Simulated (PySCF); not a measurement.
## Run report: C$_{2}$H$_{6}$O$_{2}$, excited-state calculation (part 1 of 4)

- system: C$_{2}$H$_{6}$O$_{2}$, multiplicity 7
- method: NEVPT2/Sapporo-DZP, ROHF (PySCF 2.14.0)

Some settings of this run were made unusual or wrong on purpose. The geometry comes from this level: PBE0-D4/def2-TZVP. Figures and captions count atoms from 1; the log counts them from 0 in places.

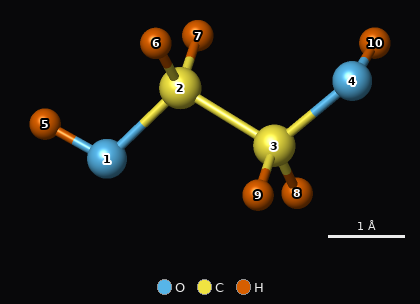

Figure 1. The structure (ball-and-stick view, seen at a tilt; atoms are numbered from 1 in the order of the input).

## Input file (job.py)
```python
import numpy
from pyscf import gto, mcscf, mrpt
from pyscf import df

mol = gto.Mole()
mol.atom = '''
O   -1.732000   0.054800  -0.233100
C   -0.380800   0.456800  -0.281400
C    0.425300  -0.548600   0.513500
O    1.797400  -0.224600   0.528400
H   -2.268700   0.718300  -0.670600
H   -0.233000   1.454800   0.151200
H   -0.009800   0.482600  -1.318200
H    0.244000  -1.555600   0.116200
H    0.091100  -0.540900   1.552900
H    2.149700  -0.348800  -0.356200
'''
mol.max_memory = 1860
mol.verbose = 4
mol.charge = 0
mol.basis = 'sapporo-dzp'
mol.spin = 6
mol.build()

hf = mol.ROHF()
hf = hf.density_fit(auxbasis=df.aug_etb(mol, beta=2.0))
hf.max_cycle = 94
hf.kernel()

cas = mcscf.CASSCF(hf, 8, 6)
cas.fix_spin_(ss=12.0)
cas = cas.state_average_([1 / 4] * 4)
cas.kernel()
ci2 = mcscf.CASCI(hf, cas.ncas, cas.nelecas)
ci2.fix_spin_(ss=12.0)
ci2.fcisolver.nroots = 4
ci2.kernel(cas.mo_coeff)
states = [ci2.e_tot[i] + mrpt.NEVPT(ci2, root=i).kernel() for i in range(4)]
e_tot = states[0]
print('E(%s) = %.9f' % ('NEVPT2', e_tot))

roots = (numpy.array(states[1:]) - states[0]) * 27.211386
print('state  energy (Eh)  excitation (eV)')
for i, e in enumerate(states):
    print('%3d %16.8f %9.4f' % (i, e, (e - states[0]) * 27.211386))
```

Hardware: 1 thread of Intel Xeon @ 2.50GHz (Skylake/Cascade Lake), 189 GiB of memory available, shared host.

Launched with:
```bash
OMP_NUM_THREADS=1 python job.py
```

## What the program printed
```
PySCF version 2.14.0

[INPUT] num. atoms = 10
[INPUT] num. electrons = 34
[INPUT] charge = 0
[INPUT] spin (= nelec alpha-beta = 2S) = 6
[INPUT] symmetry False subgroup None
[INPUT] Mole.unit = angstrom
[INPUT] Symbol           X                Y                Z      unit          X                Y                Z       unit  Magmom
[INPUT]  1 O     -1.732000000000   0.054800000000  -0.233100000000 AA   -3.273005647747   0.103556991626  -0.440495159636 Bohr   0.0
[INPUT]  2 C     -0.380800000000   0.456800000000  -0.281400000000 AA   -0.719607708234   0.863226893701  -0.531768931453 Bohr   0.0
[INPUT]  3 C      0.425300000000  -0.548600000000   0.513500000000 AA    0.803700520778  -1.036703751936   0.970374364964 Bohr   0.0
[INPUT]  4 O      1.797400000000  -0.224600000000   0.528400000000 AA    3.396593736293  -0.424432487577   0.998531284220 Bohr   0.0
[INPUT]  5 H     -2.268700000000   0.718300000000  -0.670600000000 AA   -4.287221658801   1.357390275275  -1.267250339133 Bohr   0.0
[INPUT]  6 H     -0.233000000000   1.454800000000   0.151200000000 AA   -0.440306187024   2.749173566017   0.285726590034 Bohr   0.0
[INPUT]  7 H     -0.009800000000   0.482600000000  -1.318200000000 AA   -0.018519316021   0.911981827715  -2.491036977402 Bohr   0.0
[INPUT]  8 H      0.244000000000  -1.555600000000   0.116200000000 AA    0.461093174394  -2.939657959373   0.219586175674 Bohr   0.0
[INPUT]  9 H      0.091100000000  -0.540900000000   1.552900000000 AA    0.172154049948  -1.022152860777   2.934555698837 Bohr   0.0
[INPUT] 10 H      2.149700000000  -0.348800000000  -0.356200000000 AA    4.062344249978  -0.659136472248  -0.673120445570 Bohr   0.0

nuclear repulsion = 130.713669498764
number of shells = 42
number of NR pGTOs = 202
number of NR cGTOs = 86
basis = sapporo-dzp
ecp = {}
ETB for H: l = 0, exps = 0.2438992 * 2^n , n = 0..6
ETB for H: l = 1, exps = 0.38494343319298224 * 2^n , n = 0..5
ETB for H: l = 2, exps = 0.607552 * 2^n , n = 0..3
ETB for C: l = 0, exps = 0.2995788 * 2^n , n = 0..14
ETB for C: l = 1, exps = 0.30124536442999417 * 2^n , n = 0..10
ETB for C: l = 2, exps = 0.3029212 * 2^n , n = 0..8
ETB for C: l = 3, exps = 0.4523825015024343 * 2^n , n = 0..4
ETB for C: l = 4, exps = 0.675588 * 2^n , n = 0..2
ETB for O: l = 0, exps = 0.5730124 * 2^n , n = 0..14
ETB for O: l = 1, exps = 0.5614298381893859 * 2^n , n = 0..10
ETB for O: l = 2, exps = 0.5500814 * 2^n , n = 0..8
ETB for O: l = 3, exps = 0.8703343557107235 * 2^n , n = 0..4
ETB for O: l = 4, exps = 1.377036 * 2^n , n = 0..2

******** <class 'pyscf.df.df_jk.DFROHF'> ********
method = DFROHF
initial guess = minao
damping factor = 0
level_shift factor = 0
DIIS = <class 'pyscf.scf.diis.CDIIS'>
diis_start_cycle = 1
diis_space = 8
diis_damp = 0
SCF conv_tol = 1e-09
SCF conv_tol_grad = None
SCF max_cycles = 94
direct_scf = False
num. doubly occ = 14  num. singly occ = 6
Set gradient conv threshold to 3.16228e-05
******** <class 'pyscf.df.df.DF'> ********
auxbasis = {'H': [[0, [np.float64(15.6095488), 1]], [0, [np.float64(7.8047744), 1]], [0, [np.float64(3.9023872), 1]], [0, [np.float64(1.9511936), 1]], [0, [np.float64(0.9755968), 1]], [0, [np.float64(0.4877984), 1]], [0, [np.float64(0.2438992), 1]], [1, [np.float64(12.318189862175432), 1]], [1, [np.float64(6.159094931087716), 1]], [1, [np.float64(3.079547465543858), 1]], [1, [np.float64(1.539773732771929), 1]], [1, [np.float64(0.7698868663859645), 1]], [1, [np.float64(0.38494343319298224), 1]], [2, [np.float64(4.860416), 1]], [2, [np.float64(2.430208), 1]], [2, [np.float64(1.215104), 1]], [2, [np.float64(0.607552), 1]]], 'C': [[0, [np.float64(4908.2990592), 1]], [0, [np.float64(2454.1495296), 1]], [0, [np.float64(1227.0747648), 1]], [0, [np.float64(613.5373824), 1]], [0, [np.float64(306.7686912), 1]], [0, [np.float64(153.3843456), 1]], [0, [np.float64(76.6921728), 1]], [0, [np.float64(38.3460864), 1]], [0, [np.float64(19.1730432), 1]], [0, [np.float64(9.5865216), 1]], [0, [np.float64(4.7932608), 1]], [0, [np.float64(2.3966304), 1]], [0, [np.float64(1.1983152), 1]], [0, [np.float64(0.5991576), 1]], [0, [np.float64(0.2995788), 1]], [1, [np.float64(308.475253176314), 1]], [1, [np.float64(154.237626588157), 1]], [1, [np.float64(77.1188132940785), 1]], [1, [np.float64(38.55940664703925), 1]], [1, [np.float64(19.279703323519627), 1]], [1, [np.float64(9.639851661759813), 1]], [1, [np.float64(4.819925830879907), 1]], [1, [np.float64(2.4099629154399533), 1]], [1, [np.float64(1.2049814577199767), 1]], [1, [np.float64(0.6024907288599883), 1]], [1, [np.float64(0.30124536442999417), 1]], [2, [np.float64(77.5478272), 1]], [2, [np.float64(38.7739136), 1]], [2, [np.float64(19.3869568), 1]], [2, [np.float64(9.6934784), 1]], [2, [np.float64(4.8467392), 1]], [2, [np.float64(2.4233696), 1]], [2, [np.float64(1.2116848), 1]], [2, [np.float64(0.6058424), 1]], [2, [np.float64(0.3029212), 1]], [3, [np.float64(7.238120024038949), 1]], [3, [np.float64(3.6190600120194745), 1]], [3, [np.float64(1.8095300060097372), 1]], [3, [np.float64(0.9047650030048686), 1]], [3, [np.float64(0.4523825015024343), 1]], [4, [np.float64(2.702352), 1]], [4, [np.float64(1.351176), 1]], [4, [np.float64(0.675588), 1]]], 'O': [[0, [np.float64(9388.2351616), 1]], [0, [np.float64(4694.1175808), 1]], [0, [np.float64(2347.0587904), 1]], [0, [np.float64(1173.5293952), 1]], [0, [np.float64(586.7646976), 1]], [0, [np.float64(293.3823488), 1]], [0, [np.float64(146.6911744), 1]], [0, [np.float64(73.3455872), 1]], [0, [np.float64(36.6727936), 1]], [0, [np.float64(18.3363968), 1]], [0, [np.float64(9.1681984), 1]], [0, [np.float64(4.5840992), 1]], [0, [np.float64(2.2920496), 1]], [0, [np.float64(1.1460248), 1]], [0, [np.float64(0.5730124), 1]], [1, [np.float64(574.9041543059311), 1]], [1, [np.float64(287.45207715296556), 1]], [1, [np.float64(143.72603857648278), 1]], [1, [np.float64(71.86301928824139), 1]], [1, [np.float64(35.931509644120695), 1]], [1, [np.float64(17.965754822060347), 1]], [1, [np.float64(8.982877411030174), 1]], [1, [np.float64(4.491438705515087), 1]], [1, [np.float64(2.2457193527575434), 1]], [1, [np.float64(1.1228596763787717), 1]], [1, [np.float64(0.5614298381893859), 1]], [2, [np.float64(140.8208384), 1]], [2, [np.float64(70.4104192), 1]], [2, [np.float64(35.2052096), 1]], [2, [np.float64(17.6026048), 1]], [2, [np.float64(8.8013024), 1]], [2, [np.float64(4.4006512), 1]], [2, [np.float64(2.2003256), 1]], [2, [np.float64(1.1001628), 1]], [2, [np.float64(0.5500814), 1]], [3, [np.float64(13.925349691371576), 1]], [3, [np.float64(6.962674845685788), 1]], [3, [np.float64(3.481337422842894), 1]], [3, [np.float64(1.740668711421447), 1]], [3, [np.float64(0.8703343557107235), 1]], [4, [np.float64(5.508144), 1]], [4, [np.float64(2.754072), 1]], [4, [np.float64(1.377036), 1]]]}
init E= -229.425493158684
  HOMO = 0.17729874630155  LUMO = 0.194377312480798  gap/eV = 0.46473
cycle= 1 E= -227.655862033158  delta_E= 1.77  |g|= 0.735  |ddm|= 9.78
  HOMO = 0.0210472167090856  LUMO = 0.0747000736703534  gap/eV = 1.45997
cycle= 2 E= -227.571257681832  delta_E= 0.0846  |g|= 1.09  |ddm|= 4.09
  HOMO = 0.0576221276379556  LUMO = 0.148878096970912  gap/eV = 2.48320
cycle= 3 E= -227.910021525386  delta_E= -0.339  |g|= 0.22  |ddm|= 2.03
  HOMO = 0.0686766837864994  LUMO = 0.162716145929274  gap/eV = 2.55894
cycle= 4 E= -227.952492421605  delta_E= -0.0425  |g|= 0.159  |ddm|= 0.772
  HOMO = 0.0641647305971178  LUMO = 0.166522659679365  gap/eV = 2.78530
cycle= 5 E= -227.989733285837  delta_E= -0.0372  |g|= 0.113  |ddm|= 1.01
  HOMO = 0.0634594148184595  LUMO = 0.166754088241437  gap/eV = 2.81079
cycle= 6 E= -228.007321168888  delta_E= -0.0176  |g|= 0.08  |ddm|= 0.758
  HOMO = 0.0645722470636532  LUMO = 0.16691304525196  gap/eV = 2.78483
cycle= 7 E= -228.016272575546  delta_E= -0.00895  |g|= 0.0378  |ddm|= 0.735
  HOMO = 0.0608716501839188  LUMO = 0.164698315919815  gap/eV = 2.82527
cycle= 8 E= -228.01937795316  delta_E= -0.00311  |g|= 0.0156  |ddm|= 0.724
  HOMO = 0.0637408711290641  LUMO = 0.163741498562937  gap/eV = 2.72116
cycle= 9 E= -228.019439778934  delta_E= -6.18e-05  |g|= 0.0123  |ddm|= 0.201
  HOMO = 0.0622343302758086  LUMO = 0.163840751253049  gap/eV = 2.76485
cycle= 10 E= -228.019871213173  delta_E= -0.000431  |g|= 0.00538  |ddm|= 0.277
  HOMO = 0.0622279823807483  LUMO = 0.163575711278259  gap/eV = 2.75781
cycle= 11 E= -228.019927063746  delta_E= -5.59e-05  |g|= 0.00264  |ddm|= 0.0646
  HOMO = 0.0623444474506503  LUMO = 0.163638661425293  gap/eV = 2.75636
cycle= 12 E= -228.019944437114  delta_E= -1.74e-05  |g|= 0.00147  |ddm|= 0.0284
  HOMO = 0.0622253157670913  LUMO = 0.163646430661253  gap/eV = 2.75981
cycle= 13 E= -228.019952273262  delta_E= -7.84e-06  |g|= 0.000885  |ddm|= 0.00889
  HOMO = 0.0621947102591074  LUMO = 0.163647062612839  gap/eV = 2.76066
cycle= 14 E= -228.019956995995  delta_E= -4.72e-06  |g|= 0.000437  |ddm|= 0.00706
  HOMO = 0.0622055022441685  LUMO = 0.163650902294071  gap/eV = 2.76047
cycle= 15 E= -228.019957890586  delta_E= -8.95e-07  |g|= 0.000185  |ddm|= 0.0029
  HOMO = 0.0622067653525402  LUMO = 0.163642709974107  gap/eV = 2.76021
cycle= 16 E= -228.019958015627  delta_E= -1.25e-07  |g|= 0.000101  |ddm|= 0.00109
  HOMO = 0.0622098011569472  LUMO = 0.163646686381625  gap/eV = 2.76024
cycle= 17 E= -228.019958036384  delta_E= -2.08e-08  |g|= 3.82e-05  |ddm|= 0.000852
  HOMO = 0.0622126591290559  LUMO = 0.163647442387689  gap/eV = 2.76018
cycle= 18 E= -228.019958039946  delta_E= -3.56e-09  |g|= 1.56e-05  |ddm|= 0.000584
  HOMO = 0.0622114408291043  LUMO = 0.163647402185241  gap/eV = 2.76021
cycle= 19 E= -228.019958040454  delta_E= -5.08e-10  |g|= 5.36e-06  |ddm|= 0.00025
  HOMO = 0.0622107106508274  LUMO = 0.163647230184909  gap/eV = 2.76023
```

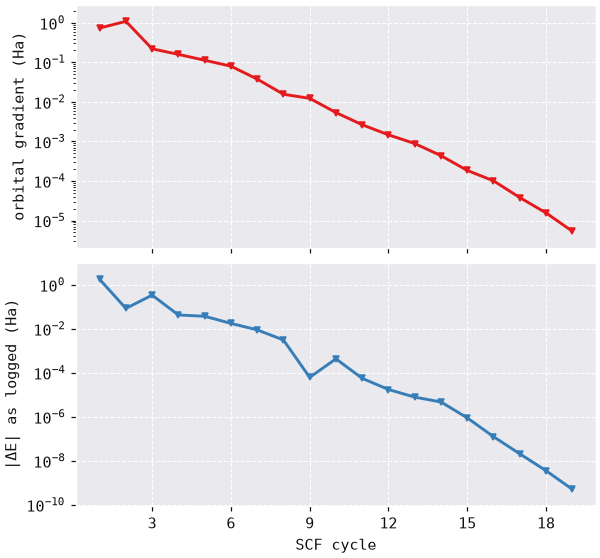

Figure 2. Convergence of the self-consistent field: orbital gradient and size of the energy change against the SCF cycle. The residual falls almost steadily, with no more than small rises.

```
Extra cycle  E= -228.019958040503  delta_E= -4.91e-11  |g|= 3.24e-06  |ddm|= 5.13e-05
converged SCF energy = -228.019958040503

******** <class 'pyscf.mcscf.addons.StateAverageDFCASSCF'> ********
CAS (6e+0e, 8o), ncore = 14, nvir = 64
max_cycle_macro = 50
max_cycle_micro = 4
conv_tol = 1e-07
conv_tol_grad = None
orbital rotation max_stepsize = 0.02
orbital rotation threshold for CI restart = 0.01
augmented hessian ah_max_cycle = 30
augmented hessian ah_conv_tol = 1e-12
augmented hessian ah_linear dependence = 1e-14
augmented hessian ah_level shift = 1e-08
augmented hessian ah_start_tol = 2.5
augmented hessian ah_start_cycle = 3
augmented hessian ah_grad_trust_region = 3
kf_trust_region = 3
kf_interval = 4
ci_response_space = 4
ci_grad_trust_region = 3
with_dep4 0
natorb = False
canonicalization = True
sorting_mo_energy = False
ao2mo_level = 2
internal_rotation = False
******** <class 'pyscf.mcscf.addons.StateAverageSpinPenaltyFCISolver'> ********
max. cycles = 50
conv_tol = 1e-08
davidson only = True
linear dependence = 1e-12
level shift = 0.001
max iter space = 12
nroots = 4
pspace_size = 400
spin = None
State-average over 4 states with weights [0.25, 0.25, 0.25, 0.25]
DFCASCI/DFCASSCF: density fitting for JK matrix and 2e integral transformation
CASCI E = -227.926962551612  S^2 = 12.0000000
Set conv_tol_grad to 0.000316228
macro iter   1 ( 21 JK    4 micro), CASSCF E = -227.942573067137  dE = -1.56105155e-02  S^2 = 12.0000000
               |grad[o]|=0.105  |ddm|=0.156  |maxRot[o]|=0.258
macro iter   2 ( 21 JK    4 micro), CASSCF E = -227.949291914434  dE = -6.71884730e-03  S^2 = 12.0000000
               |grad[o]|=0.0395  |ddm|=0.118  |maxRot[o]|=0.309
macro iter   3 ( 19 JK    4 micro), CASSCF E = -227.953132164358  dE = -3.84024992e-03  S^2 = 12.0000000
               |grad[o]|=0.0351  |ddm|=0.0407  |maxRot[o]|=0.272
macro iter   4 ( 12 JK    4 micro), CASSCF E = -227.953221205314  dE = -8.90409561e-05  S^2 = 12.0000000
               |grad[o]|=0.00943  |ddm|=0.0161  |maxRot[o]|=0.0108
macro iter   5 (  3 JK    1 micro), CASSCF E = -227.953221233053  dE = -2.77389915e-08  S^2 = 12.0000000
               |grad[o]|=0.000141  |ddm|=0.000147  |maxRot[o]|=0.000249
1-step CASSCF converged in   5 macro ( 76 JK  17 micro) steps
CASSCF canonicalization
Density matrix diagonal elements [0.99943415 0.99998453 0.99996001 0.87713139 0.8511468  0.51961756
 0.47008764 0.28263791]
CASSCF energy = -227.953221233053
CASCI E = -227.953221233053  E(CI) = -6.02658615501264  S^2 = 12.0000000
CASCI state-averaged energy = -227.953221233053
CASCI energy for each state
  State 0 weight 0.25  E = -228.005593724755 S^2 = 12.0000000
  State 1 weight 0.25  E = -227.963854303235 S^2 = 12.0000000
  State 2 weight 0.25  E = -227.93973149285 S^2 = 12.0000000
  State 3 weight 0.25  E = -227.903705411374 S^2 = 12.0000000

******** <class 'pyscf.mcscf.df.DFCASCI'> ********
CAS (6e+0e, 8o), ncore = 14, nvir = 64
natorb = False
canonicalization = True
sorting_mo_energy = False
******** <class 'pyscf.fci.addons.SpinPenaltyFCISolver'> ********
max. cycles = 200
conv_tol = 1e-08
davidson only = True
linear dependence = 1e-12
level shift = 0.001
max iter space = 12
nroots = 4
pspace_size = 400
spin = None
DFCASCI/DFCASSCF: density fitting for JK matrix and 2e integral transformation

WARN: Mulitple states found in CASCI solver. First state is used to compute the Fock matrix and natural orbitals in active space.

Density matrix diagonal elements [0.99974827 0.99999365 0.99999171 0.99833365 0.99877412 0.99603231
 0.00504839 0.0020779 ]
CASCI converged
CASCI state   0  E = -228.005593724755  E(CI) = -6.07895864671460  S^2 = 12.0000000
CASCI state   1  E = -227.963854303232  E(CI) = -6.03721922519094  S^2 = 12.0000000
CASCI state   2  E = -227.939731492850  E(CI) = -6.01309641480944  S^2 = 12.0000000
CASCI state   3  E = -227.903705411451  E(CI) = -5.97707033341021  S^2 = 12.0000000

******** <class 'pyscf.mrpt.nevpt2.NEVPT'> ********
NEVPT2 (6e+0e, 8o), ncore = 14, nvir = 64
root = 0
Natural occ [9.99999887e-01 9.99999887e-01 9.99968512e-01 9.99968512e-01
 9.99387514e-01 9.99387514e-01 6.44087562e-04 6.44087562e-04]
Natural orbital (expansion on meta-Lowdin AOs) in CAS space
               #1        #2        #3        #4        #5
0 O 1s           0.00002  -0.00001   0.00020   0.00001  -0.00001
0 O 2s          -0.02481   0.00579  -0.28139  -0.00090  -0.02172
0 O 3s          -0.00715   0.00350  -0.07528   0.00261   0.00150
0 O 2px          0.04460  -0.11416   0.05532   0.01964  -0.03526
0 O 2py         -0.04583   0.45727  -0.15886  -0.15605   0.05783
0 O 2pz          0.00764   0.79687   0.14239  -0.25618   0.05454
0 O 3px          0.00040   0.00131   0.02096  -0.00669  -0.00612
0 O 3py         -0.00836  -0.01104  -0.05197   0.00514  -0.00275
0 O 3pz          0.01032  -0.02166   0.03371   0.01669   0.01106
0 O 3dxy         0.00449   0.00246   0.01956  -0.00375  -0.00381
0 O 3dyz         0.00541   0.01004   0.02815  -0.00349   0.00063
0 O 3dz^2        0.00315  -0.01219   0.01087   0.00832   0.00393
0 O 3dxz        -0.00497   0.01160  -0.01278  -0.00675  -0.00061
0 O 3dx2-y2      0.00065  -0.01075   0.00771   0.00072  -0.00713
1 C 1s           0.00024  -0.00001   0.00039   0.00000   0.00002
1 C 2s          -0.07723   0.00634  -0.03784   0.00450   0.03037
1 C 3s          -0.00031   0.00182  -0.01419   0.00501   0.01040
1 C 2px         -0.09108   0.01284  -0.20915  -0.02164   0.00022
1 C 2py          0.06354  -0.04702  -0.10616  -0.02790  -0.06451
1 C 2pz         -0.11459  -0.12100   0.04295  -0.11429   0.05885
1 C 3px         -0.01172  -0.00154  -0.06320  -0.01909  -0.03512
1 C 3py         -0.01061  -0.00593  -0.00532  -0.02099  -0.02526
1 C 3pz          0.00359  -0.00285  -0.00349   0.00680   0.02034
1 C 3dxy         0.00242  -0.01005  -0.01638  -0.00471  -0.01883
1 C 3dyz         0.00978  -0.00423  -0.00686   0.01293   0.01849
1 C 3dz^2        0.00003   0.00697   0.00498   0.00841  -0.00183
1 C 3dxz        -0.00851  -0.02259   0.00071  -0.00570  -0.00910
1 C 3dx2-y2      0.00273   0.00778  -0.01685  -0.00021  -0.00435
2 C 1s           0.00034   0.00008   0.00030   0.00041   0.00047
2 C 2s          -0.03819  -0.01896  -0.09637  -0.11402  -0.23361
2 C 3s          -0.01311  -0.00649  -0.01140  -0.02771  -0.01857
2 C 2px         -0.01163  -0.02223  -0.01764  -0.08080  -0.02139
2 C 2py         -0.01994   0.04471   0.06333   0.20731  -0.13125
2 C 2pz          0.14241   0.13239  -0.08182   0.37557  -0.54279
2 C 3px          0.00136  -0.00198  -0.01661  -0.00172   0.00286
2 C 3py          0.00005  -0.00447   0.01271  -0.00297   0.02770
2 C 3pz         -0.01990  -0.01411  -0.01901  -0.04688   0.02397
2 C 3dxy         0.01986   0.00115  -0.00701  -0.00252   0.01210
2 C 3dyz         0.00588  -0.00414   0.01793  -0.00239  -0.00220
2 C 3dz^2        0.00975   0.01285  -0.00607   0.02293  -0.03091
2 C 3dxz        -0.01036  -0.00547   0.00971  -0.01570   0.00984
2 C 3dx2-y2      0.00117   0.00823   0.02922   0.02169   0.00651
3 O 1s          -0.00004  -0.00005   0.00008  -0.00019  -0.00012
3 O 2s          -0.01575   0.00946  -0.04459   0.04214   0.21006
3 O 3s           0.00065   0.00387  -0.02193   0.01587   0.05770
3 O 2px         -0.21792   0.00852  -0.05154   0.03837  -0.00440
3 O 2py          0.84807  -0.07579  -0.13838  -0.32772  -0.00202
3 O 2pz         -0.27459  -0.04450   0.12471  -0.15671  -0.02077
3 O 3px          0.00085  -0.00114  -0.00851  -0.00492   0.00685
3 O 3py         -0.02578  -0.00098   0.00540  -0.00319  -0.00351
3 O 3pz          0.00495  -0.00852   0.02863  -0.02380  -0.01537
3 O 3dxy        -0.01194   0.00101   0.00394   0.00193  -0.00416
3 O 3dyz        -0.01094   0.00254   0.00366   0.01446   0.01164
3 O 3dz^2        0.01304   0.00668  -0.01232   0.02338   0.02554
3 O 3dxz         0.00872  -0.00145   0.00689  -0.00197   0.00874
3 O 3dx2-y2      0.01014   0.00092  -0.00329  -0.00042  -0.00437
4 H 1s           0.06780  -0.02633   0.64375  -0.02062   0.00126
4 H 2s           0.05547  -0.01796   0.39719  -0.01115  -0.01306
4 H 2px         -0.00445   0.00012  -0.02842   0.00174   0.00491
4 H 2py          0.00535   0.00322   0.03203  -0.00223  -0.00176
4 H 2pz         -0.00250   0.01012  -0.02078   0.00018   0.00395
5 H 1s           0.02646  -0.14560   0.10930  -0.01111   0.11261
5 H 2s           0.03258   0.00428   0.12548   0.02031   0.05553
```

Cost: the PySCF run behind this (10 atoms in its input) took 81 s of wall time on one thread of Intel Xeon at 2.5 GHz (Skylake/Cascade Lake). The machine was shared with other jobs.
